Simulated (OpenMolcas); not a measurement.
**C10H18 (decalin) at BLYP/6-31G**

What is the vertical electron affinity of C10H18 (decalin) at BLYP/6-31G? 

The results are computed with OpenMolcas 26.06.

### Step 1. The molecule

C10H18: 28 atoms, total charge 0, spin state singlet. As SMILES, `C1CCC2CCCCC2C1`. The shape is that of a GFN2-xTB optimisation.

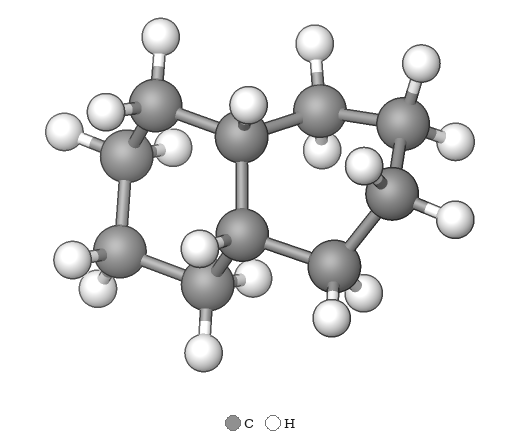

The structure, seen from a chosen angle (carbon grey, hydrogen white).

### Step 2. The energy at BLYP/6-31G

Input file job.inp:

```
>>> EXPORT MOLCAS_PRINT=2

&GATEWAY
 BasLib=$CurrDir
 Coord
 28
 angstrom
 C        2.519460       0.028930       0.550670
 C        1.941520       1.441650       0.695400
 C        0.416410       1.454650       0.510810
 C       -0.166760       0.092090       0.882320
 C       -1.686770       0.099140       1.070650
 C       -2.455250       0.194870      -0.241290
 C       -2.060590      -0.965260      -1.146030
 C       -0.566070      -0.898910      -1.433340
 C        0.278070      -0.953410      -0.155520
 C        1.764220      -0.756080      -0.516410
 H        3.575970       0.092010       0.281940
 H        2.460210      -0.503270       1.501810
 H        2.199490       1.829740       1.682460
 H        2.400230       2.101530      -0.043250
 H        0.168550       1.687520      -0.524160
 H       -0.024510       2.234790       1.133680
 H        0.261110      -0.185400       1.852480
 H       -1.961910       0.927940       1.727380
 H       -1.977060      -0.828280       1.572170
 H       -2.230750       1.140650      -0.737930
 H       -3.528370       0.170580      -0.039860
 H       -2.619320      -0.922990      -2.083720
 H       -2.302210      -1.910210      -0.653560
 H       -0.357110       0.029980      -1.968730
 H       -0.271570      -1.725040      -2.084900
 H        0.143190      -1.943830       0.293950
 H        1.839290      -0.207170      -1.457710
 H        2.240540      -1.726220      -0.669290
 Basis=6-31G
 Group=NoSym

&SEWARD
 GridInput
 Grid=Fine
 End of Grid

&SCF
 KSDFT=BLYP
 PrOrbitals=0
```

The basis set 6-31G is read from a file made from the Basis Set Exchange's data (not shown).

Started as:

```sh
export MOLCAS_MEM=1860
pymolcas job.inp > job.log
```

What it wrote:

```text
--- Start Module: gateway ---

                                              &GATEWAY

                       available to each process: 1.9 GB of memory, 1 thread

 Basis Set     1 Label: C.6-31G
 Basis set is read from library:.
 basistype.tbl is not found

 Basis Set     2 Label: H.6-31G
 Basis set is read from library:.
 basistype.tbl is not found

++    Symmetry information:
      ---------------------

                    Character Table for C1

                             E
                    a        1  x, y, xy, Rz, z, xz, Ry, yz, Rx, I
--

++    Basis set information:
      ----------------------

      Basis set label: C.6-31G.........

      Electronic valence basis set:
      ------------------
      Associated Effective Charge   6.000000 au
      Associated Actual Charge      6.000000 au
      Nuclear Model: Point charge

[... 110 lines left out ...]
      Nuclear repulsion energy =  587.64842610
[... 65 lines left out ...]
++ Convergence information
                                   BLYP       iterations: Energy and convergence statistics
[... 16 lines left out ...]
       Convergence after  12 Iterations
[... 3 lines left out ...]
 *                                             SCF/KS-DFT Program, Final results                                             *
 *                                                       Final Results                                                       *
[... 34 lines left out ...]
      N-E      0.1010  0.0870  0.1054  0.1013

      Total electronic charge=   78.000000

      Total            charge=   -0.000000
--

++    Molecular properties:
      ---------------------

      Charge (e):
                      =   -0.0000
      Dipole Moment (debye):
      Origin of the operator (angstrom)=   -0.0013   -0.0209    0.0173
                   X=  7.2116E-02               Y= -4.4360E-02               Z=  3.0974E-02           Total=  9.0155E-02
      Quadrupole Moment (debye*angstrom):
      Origin of the operator (angstrom)=   -0.0013   -0.0209    0.0173
                  XX= -6.5855E+01              XY= -4.0780E-02              XZ= -8.2029E-02              YY= -6.4972E+01
                  YZ= -3.8309E-01              ZZ= -6.4993E+01
      In traceless form (debye*angstrom)
                  XX= -8.7263E-01              XY= -6.1171E-02              XZ= -1.2304E-01              YY=  4.5224E-01
                  YZ= -5.7464E-01              ZZ=  4.2039E-01
--

--- Stop Module: scf /rc=_RC_ALL_IS_WELL_ ---
--- Module scf spent 33 seconds ---

.##################.
.# Happy landing! #.
.##################.

    Timing: Wall=42.63 User=34.94 System=6.51
```

Wall time 43 s (1 thread of Arm Neoverse V1, shared host); peak memory 0.85 GiB.

### Step 3. The doublet anion, same level

Input file job.input:

```
* C10H18 Kohn-Sham DFT

&GATEWAY
  BasLib=$CurrDir
  Coord
  28
  angstrom
  C        2.519460       0.028930       0.550670
  C        1.941520       1.441650       0.695400
  C        0.416410       1.454650       0.510810
  C       -0.166760       0.092090       0.882320
  C       -1.686770       0.099140       1.070650
  C       -2.455250       0.194870      -0.241290
  C       -2.060590      -0.965260      -1.146030
  C       -0.566070      -0.898910      -1.433340
  C        0.278070      -0.953410      -0.155520
  C        1.764220      -0.756080      -0.516410
  H        3.575970       0.092010       0.281940
  H        2.460210      -0.503270       1.501810
  H        2.199490       1.829740       1.682460
  H        2.400230       2.101530      -0.043250
  H        0.168550       1.687520      -0.524160
  H       -0.024510       2.234790       1.133680
  H        0.261110      -0.185400       1.852480
  H       -1.961910       0.927940       1.727380
  H       -1.977060      -0.828280       1.572170
  H       -2.230750       1.140650      -0.737930
  H       -3.528370       0.170580      -0.039860
  H       -2.619320      -0.922990      -2.083720
  H       -2.302210      -1.910210      -0.653560
  H       -0.357110       0.029980      -1.968730
  H       -0.271570      -1.725040      -2.084900
  H        0.143190      -1.943830       0.293950
  H        1.839290      -0.207170      -1.457710
  H        2.240540      -1.726220      -0.669290
  Basis=6-31G
  Group=NoSym

&SEWARD
  GridInput
  Grid=Fine
  End of Grid

&SCF
  UHF
  Charge=-1
  Spin=2
  KSDFT=BLYP
  PrOrbitals=0
```

The basis set 6-31G is read from a file made from the Basis Set Exchange's data (not shown).

Started as:

```sh
export MOLCAS_MEM=1860
pymolcas job.input > job.log
```

What it wrote:

```text
--- Start Module: gateway ---

                                              &GATEWAY

                       available to each process: 1.9 GB of memory, 1 thread

 Basis Set     1 Label: C.6-31G
 Basis set is read from library:.
 basistype.tbl is not found

 Basis Set     2 Label: H.6-31G
 Basis set is read from library:.
 basistype.tbl is not found

++    Symmetry information:
      ---------------------

                    Character Table for C1

                             E
                    a        1  x, y, xy, Rz, z, xz, Ry, yz, Rx, I
--

++    Basis set information:
      ----------------------

      Basis set label: C.6-31G.........

      Electronic valence basis set:
      ------------------
      Associated Effective Charge   6.000000 au
      Associated Actual Charge      6.000000 au
      Nuclear Model: Point charge

[... 107 lines left out ...]
      Nuclear repulsion energy =  587.64842610
[... 66 lines left out ...]
++ Convergence information
                               UHF BLYP       iterations: Energy and convergence statistics
[... 25 lines left out ...]
       Convergence after  21 Iterations
[... 3 lines left out ...]
 *                                             SCF/KS-DFT Program, Final results                                             *
 *                                                       Final Results                                                       *
[... 65 lines left out ...]
      Title: Natural orbitals
[... 88 lines left out ...]
++    Molecular properties:
      ---------------------

      Charge (e):
                      =   -1.0000
      Dipole Moment (debye):
      Origin of the operator (angstrom)=   -0.0013   -0.0209    0.0173
                   X= -3.1504E-01               Y=  1.3470E-01               Z= -5.8460E-01           Total=  6.7761E-01
      Center of Charge (angstrom)
                     X=    0.06433473               Y=   -0.04891704               Z=    0.13899923
      Quadrupole Moment (debye*angstrom):
      Origin of the operator (angstrom)=   -0.0013   -0.0209    0.0173
                  XX= -9.2962E+01              XY= -1.7340E+00              XZ= -2.6676E+00              YY= -8.0832E+01
                  YZ= -4.6810E+00              ZZ= -8.0038E+01
      In traceless form (debye*angstrom)
                  XX= -1.2527E+01              XY= -2.6010E+00              XZ= -4.0014E+00              YY=  5.6673E+00
                  YZ= -7.0215E+00              ZZ=  6.8594E+00
--

--- Stop Module: scf /rc=_RC_ALL_IS_WELL_ ---
--- Module scf spent 1 minute 19 seconds ---

.##################.
.# Happy landing! #.
.##################.

    Timing: Wall=89.67 User=78.34 System=10.29
```

It took 90 s on 1 thread of Arm Neoverse V1, shared host; peak memory 0.85 GiB.

### Step 4. Summary of results

At BLYP/6-31G:

| quantity | value |
| --- | --- |
| singlet C10H18: total energy | -391.55662 Eh |
| singlet C10H18: dipole moment | 0.09 D |
| singlet C10H18: HOMO energy | -6.23 eV |
| singlet C10H18: LUMO energy | 1.58 eV |
| singlet C10H18: HOMO–LUMO gap | 7.81 eV |
| doublet anion: total energy | -391.42656 Eh |
| doublet anion: HOMO energy (highest over α and β) | 5.48 eV |
| doublet anion: LUMO energy (lowest over α and β) | 5.68 eV |
| doublet anion: ⟨S²⟩ | 0.750 |
| vertical electron affinity (to the doublet anion) | -3.539 eV |

**Reading.** The anion lies 3.54 eV (341 kJ/mol) above the neutral: the electron isn't bound at this level, and such a value depends on the basis. Without diffuse functions anions come out too high. Mulliken charges (singlet C10H18) run from -0.22 on C10 to +0.11 on H15; they depend strongly on the basis. The HOMO of this anion lies above zero, so its frontier levels hang on the basis. Mulliken charges (doublet anion) run from -0.16 on C10 to +0.06 on H20; they depend strongly on the basis. The HOMO (doublet anion) lies at positive energy, 5.48 eV, as semi-local functionals often give for anions: either the electron is unbound or self-interaction and a compact basis push the level up; values depend on the basis.
